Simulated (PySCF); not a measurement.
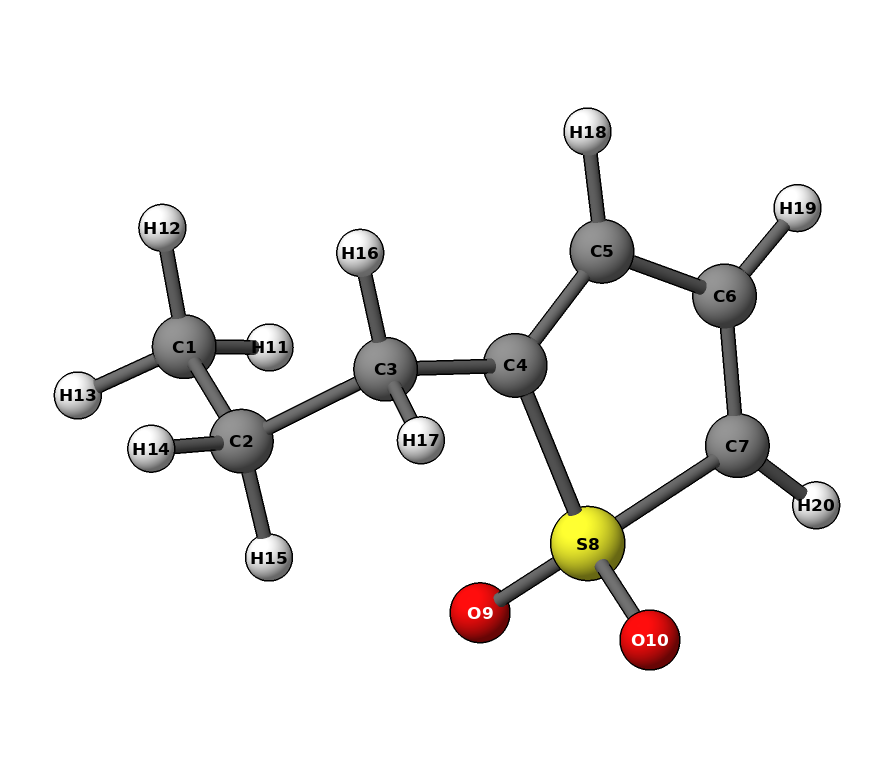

The questions are on isotropic NMR shieldings of the O atoms. The computed structure is the end point of a GFN2-xTB optimisation. No frequency run is at hand to confirm it as a minimum. Level of theory: GIAO PBE0/pcSseg-1 NMR shielding, non-relativistic, gas phase (PySCF 2.14.0).

Give the isotropic NMR shieldings of the O atoms atom by atom.

| atom | σ (ppm) |
| --- | --- |
| O9 | 151.0 |
| O10 | 157.8 |

The PBE0/pcSseg-1 NMR shielding run behind this (20 atoms in its input) needed 78 s of wall time on one thread (processor not recorded).
